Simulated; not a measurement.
## Electronic structure of CH5AlFN···H2 in real space

| atom | x (Å) | y (Å) | z (Å) |
| --- | --- | --- | --- |
| Al | -0.4333 | -0.4693 | 0.0097 |
| H | -1.2305 | 1.9514 | 0.3079 |
| C | 0.7189 | -0.0055 | -1.4770 |
| F | -2.0678 | -0.6187 | -0.2218 |
| H | -0.7411 | 1.8779 | 0.8726 |
| N | 0.1670 | -0.8912 | 1.6138 |
| H | 0.2755 | 0.7812 | -2.0933 |
| H | 1.6997 | 0.3415 | -1.1413 |
| H | 0.8833 | -0.8677 | -2.1305 |
| H | -0.4104 | -1.1827 | 2.3854 |
| H | 1.1388 | -0.9168 | 1.8744 |

The product side of a reaction path; geometry: PBE0-D4/def2-TZVP.

Level of theory: RKS PBE0-D4/def2-TZVPP.

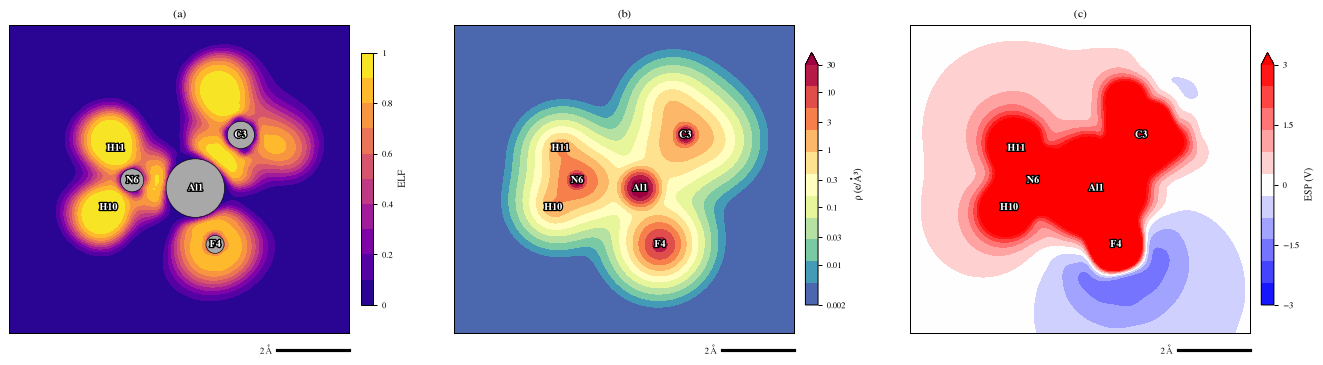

Figure 1. (a) electron localisation function; (b) electron density; (c) molecular electrostatic potential on the plane of atoms C3, Al1 and N6. Grey discs cover the atomic cores in the ELF map.

Question: Describe what can be read from this map.

Answer: The section cuts through Al, C, F, N and H sites.
Al–F (1.66 Å): ρ is about 0.88 e/Å³ halfway; the ELF peaks at about 0.85 in the valence shell of F, 0.6 Å from its nucleus, and is about 0.25 at the midpoint.
Al–N (1.76 Å): ρ is about 0.88 e/Å³ halfway; the ELF peaks at about 0.90 in the valence shell of N, 0.7 Å from its nucleus, and is about 0.65 at the midpoint.
C–Al (1.94 Å): ρ at the midpoint is about 0.74 e/Å³; the ELF peaks at about 0.95 between the atoms (a polar covalent bond).
N–H (1.01 Å): ρ is about 2.9 e/Å³ halfway; the ELF climbs to about 1 towards the hydrogen, as it does in any bond to H: a covalent bond by its length.
The ELF also peaks beside F4, away from the bonds: lone-pair regions.
Outside the dense part of the complex the potential is most negative (−1.7 V) near F4.

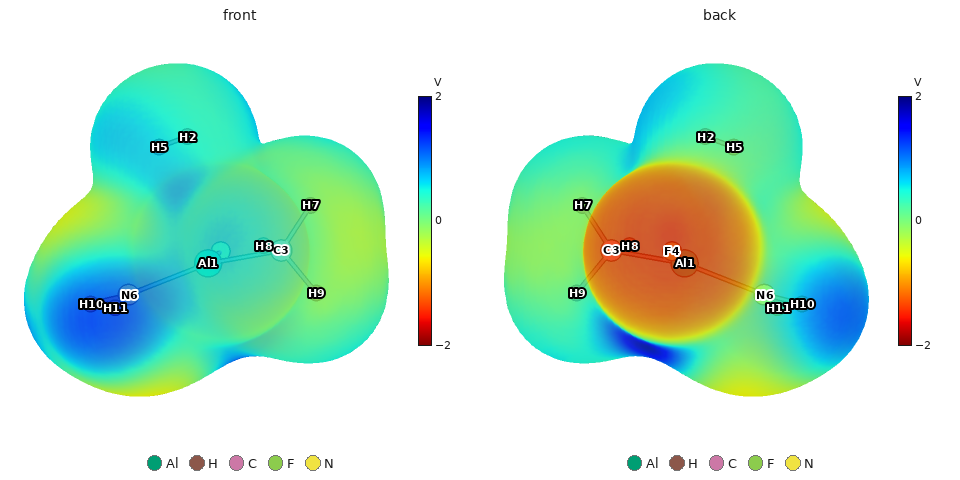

Figure 2. The molecular electrostatic potential painted on the density surface at 0.001 e/bohr³, seen from the front and from behind; red is negative and blue positive.

Question: Describe the electrostatic potential map.

Answer: The most negative region (about −1.4 V, or −32 kcal/mol for a unit charge) lies over F4, the most positive (about +1.6 V, or +37 kcal/mol for a unit charge) over Al1.

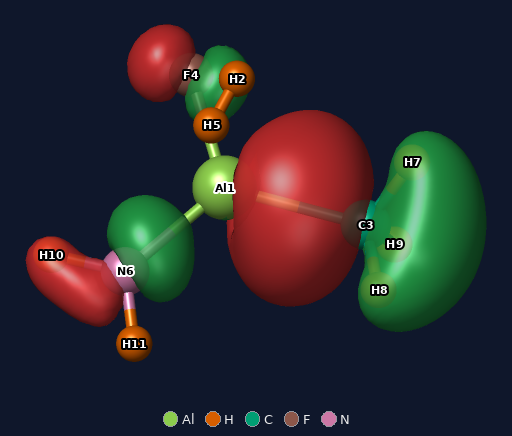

Figure 3. The HOMO−1 at ±0.1 Å⁻³ᐟ² (green and red are the two phases), seen at a tilt.

Question: What is the character of this orbital?

Answer: It lies mainly on C3 (about 50 %), Al1 (about 20 %) and N6 (about 5 %). Its energy is −8.54 eV.

The PBE0-D4/def2-TZVPP run behind this (11 atoms in its input) needed 3 s (wall time) on 4 threads of Intel Xeon at 2.7 GHz. Command: `dft run in.yaml --threads 4 --pin off --events-out ev --progress --plain --max-ram 9574MiB`. The host was shared, so the time is rough. The program was a development build.
